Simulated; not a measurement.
# 1T-BiSI 3 layers: electron bands

1T-BiSI 3 layers, a = 4.132 Å in the plane. The plot shows bands calculated with the PBE functional (a plane-wave cutoff of 420 eV and 12 × 12 × 1 k-points). Zero is the top of the valence band.

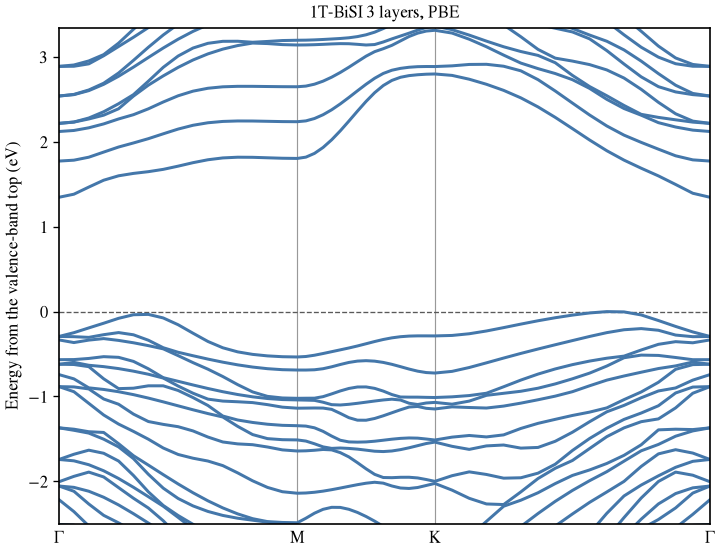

## Exercises

1. Where on the path is the highest filled state?
2. Where does the lowest empty state lie?
3. Is the gap on this path direct, and how large is it?

## Answers

1. Between Γ and K (about 38 % of the way from Γ).
2. At Γ.
3. Indirect, 1.35 eV; the smallest vertical gap is 1.63 eV.

Gaps from PBE tend to fall short of measured ones, often by a third or more. Spin–orbit coupling is left out.

Cost of the run (SCF, bands and DOS, PBE-D3(BJ), BiSI, 9 atoms, k-mesh 12×12×1, cutoff 420 eV): 67 s of wall time on 4 threads of Arm Neoverse V1, shared host.
